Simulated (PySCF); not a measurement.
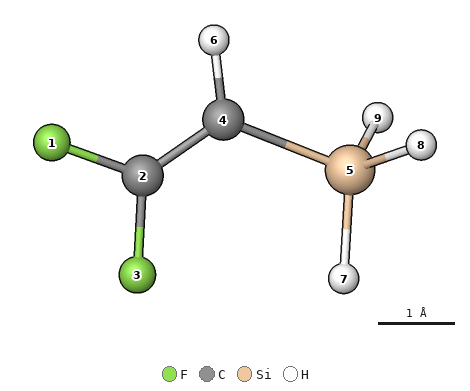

**Figure 1.** The structure as given in the input (ball-and-stick view, seen at a tilt; atoms are numbered from 1 in the order of the input). Bond lengths as drawn: C–C 1.31 Å, C–F 1.33 Å, C–H 1.08 Å, C–Si 1.88 Å and H–Si 1.46 Å.

## Run report: C$_{2}$H$_{4}$F$_{2}$Si, polarizability calculation

C$_{2}$H$_{4}$F$_{2}$Si, SMILES FC(F)=C[SiH3], computed with CAM-B3LYP/def2-SVP, RKS (PySCF 2.14.0).

The geometry comes from this level: GFN2-xTB.

Input file (input.py):
```python
# FC(F)=C[SiH3]
import numpy
from pyscf import gto, dft
from pyscf.prop.polarizability import rks

mol = gto.M(
    atom='''
F      2.738230     0.193230     0.205380
C      1.473310    -0.212490     0.079970
F      1.469660    -1.536390    -0.047280
C      0.414840     0.563250     0.082810
Si    -1.353520    -0.060240    -0.098070
H      0.603700     1.618460     0.197220
H     -1.353190    -1.513090    -0.225470
H     -1.911780     0.578080    -1.291650
H     -2.081250     0.369200     1.097090
''',
    max_memory=1860,
    verbose=3,
    basis='def2-svp',
    spin=0,
)

myscf = dft.RKS(mol)
myscf.xc = 'cam-b3lyp'
myscf.conv_tol = 1e-10
myscf.grids.level = 0
myscf.kernel()
if not myscf.converged:
    myscf = myscf.newton().run(myscf.mo_coeff, myscf.mo_occ)

etot = myscf.e_tot
print('Final energy', etot)
pol = rks.Polarizability(myscf)
alpha = pol.polarizability()
print('isotropic polarizability %.4f bohr^3' % (numpy.trace(alpha) / 3))
alpha_w = pol.polarizability_with_freq(freq=0.0774)
```

Hardware: 1 thread of Arm Neoverse V2, 24 GiB of memory available, shared host.

Launch command:
```bash
OMP_NUM_THREADS=1 python input.py
```

Output:
```
converged SCF energy = -567.297450701356
Final energy -567.2974507013562
isotropic polarizability 44.3830 bohr^3
```

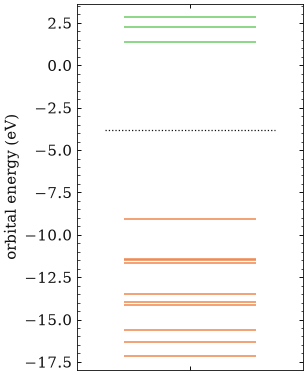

**Figure 2.** Orbital energies near the frontier; the dotted line parts filled from empty levels, and levels within 0.02 eV of each other stand side by side. Highest filled −9.07 eV, lowest empty 1.39 eV, 10.46 eV apart.

Summary:

- outcome: converged
- total energy: −567.297451 hartree
- basis functions: 94
- HOMO: −9.07 eV
- LUMO: 1.39 eV
- dipole moment: 1.11 D
- wall time: 3.1 min
- peak memory: 0.23 GiB
